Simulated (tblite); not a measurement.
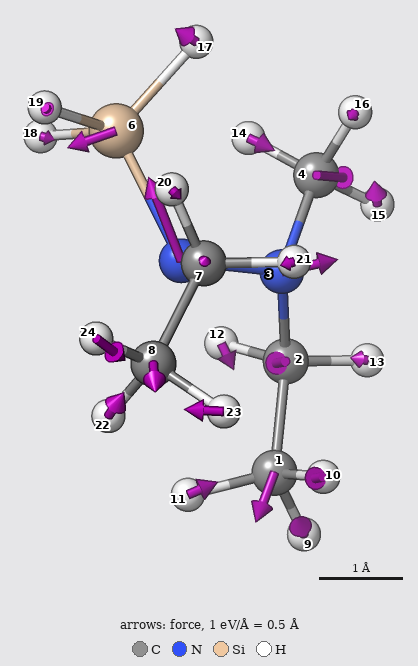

Starting geometry of C5H16N2Si with the computed forces as purple arrows. A ball-and-stick model, seen from a free direction.

The calculation used tblite 0.8.0, GFN2-xTB geometry optimisation, gas phase. 

Question: Is this structure relaxed? If not, where do the atoms go?

Answer: It isn't relaxed: the largest force vector, on an N atom, is 2.32 eV/Å. The final displacements have little in common with the starting forces (cosine between the two patterns 0.17). After 250 geometry steps the energy has fallen by 145.7 kJ/mol. The atom that moves furthest after the best rigid fit is an H atom (1.61 Å). By element the largest moves are H 1.61 Å, C 0.84 Å, Si 0.66 Å, N 0.27 Å. Some distances before and after: C–Si 2.713 → 3.264 Å, N–Si 1.792 → 1.726 Å, C–H 1.127 → 1.088 Å, C–C 1.499 → 1.521 Å. Among the angles between lasting bonds that change: Si–N–C 105.2° → 120.3°, N–N–Si 113.1° → 124.7°, H–Si–H 104.8° → 111.3°. Among other motions, groups turn about C–C by about 60°, C–N by about 30°. The run took 2.2 s on 1 thread of Arm Neoverse V1 (shared host).
